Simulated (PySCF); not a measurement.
## Run report: Ar²⁺, atomic calculation

- system: Ar²⁺, configuration 1s2 2s2 2p6 3s1 3p4 3d1, multiplicity 5.
- method: unrestricted HF, dyall-av3z, non-relativistic, point nucleus (PySCF)

## The input
```python
from pyscf import gto, scf, dft, mp, cc
import basis_set_exchange as bse
mol = gto.M(atom="Ar 0 0 0", charge=2, spin=4, symmetry="D2h",
            basis=gto.basis.parse(bse.get_basis("dyall-av3z", elements=["Ar"], fmt="nwchem")))
mf = scf.UHF(mol)
mf.irrep_nelec = {'Ag': (3, 2), 'B2g': (1, 0), 'B1u': (2, 1), 'B2u': (2, 2), 'B3u': (2, 1)}
mf.kernel()
```

The script is an equivalent of what the driver set up; the driver started from orbitals of its own, so the log can be shorter than this script's would be, and it computed the properties (radii, ⟨L²⟩, response) afterwards. It held the occupations shell by shell, which the script's counts by irreducible representation don't always enforce.

Hardware: 1 CPU thread, shared host.

## Log (extracts)
```
damping factor = 0
level_shift factor = 0
DIIS = <class 'pyscf.scf.diis.CDIIS'>
diis_start_cycle = 1
diis_space = 10
diis_damp = 0
SCF conv_tol = 1e-09
SCF conv_tol_grad = None
number electrons alpha = 10  beta = 6
cycle= 1 E= -524.113994694023  delta_E= -0.0062  |g|= 0.0278  |ddm|= 0.0396
cycle= 2 E= -524.114340771899  delta_E= -0.000346  |g|= 0.00716  |ddm|= 0.0106
cycle= 3 E= -524.11436776107  delta_E= -2.7e-05  |g|= 0.000537  |ddm|= 0.00439
cycle= 4 E= -524.114367990577  delta_E= -2.3e-07  |g|= 8.73e-05  |ddm|= 0.000659
cycle= 5 E= -524.11436799618  delta_E= -5.6e-09  |g|= 2.24e-05  |ddm|= 0.000102
cycle= 6 E= -524.114367996538  delta_E= -3.58e-10  |g|= 2.21e-06  |ddm|= 2.87e-05
converged SCF energy = -524.114367996538  <S^2> = 6.0037775  2S+1 = 5.0015108
```

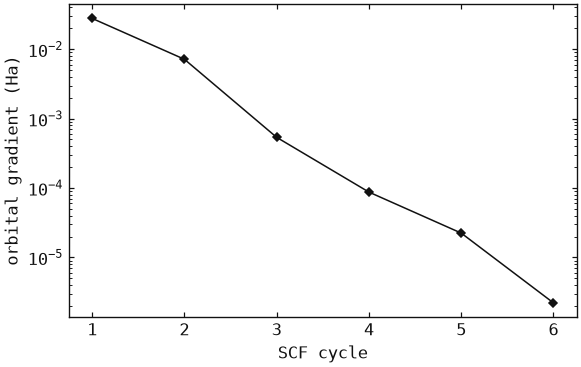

**Figure 1.** Convergence: orbital gradient against the SCF cycle. The residual falls at every step. It goes from 0.028 to 2.2×10⁻⁶ in 6 steps.

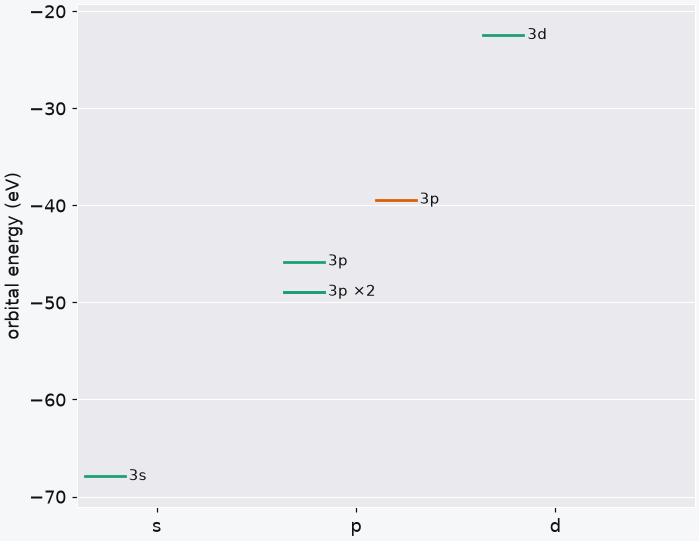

**Figure 2.** Orbital energies of the mean field, from the top down to −67.9 eV, by angular momentum, α spin at the left of each column and β at the right; ×n counts the orbitals under one label. Empty levels that the record names by l alone aren't drawn. The highest filled orbital is 3d α at −22.5 eV, the lowest empty one s β at −40.3 eV.

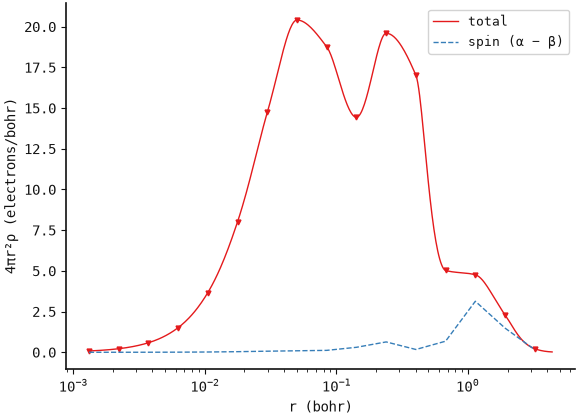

**Figure 3.** Spherically averaged radial density 4πr²ρ of the mean field and its spin part; markers are the stored points, which are sparse, and the line is a monotone interpolation between them. The largest stored value is 20.4 electrons/bohr at r = 0.050 bohr. Root-mean-square radii of the shells: 1s 0.0998, 2p 0.416, 2s 0.448, 3s 1.41, 3p 1.56, 3d 2.10 bohr.

## Summary

- outcome: converged
- total energy: −524.114368 hartree
- kinetic energy: 523.958478 hartree
- −E/T (1 by the virial theorem at the basis-set limit): 1.0003
- ⟨S²⟩: 6.004
- ⟨L²⟩: 8.04
- SCF iterations: 6
- CPU time: 1.8 s (integrals apart)

## Notes

The driver held the occupations shell by shell, and empty s levels lie below the filled 3p. This is not the ground configuration of the species. ⟨L²⟩ departs from that of the intended term, so the determinant mixes terms.
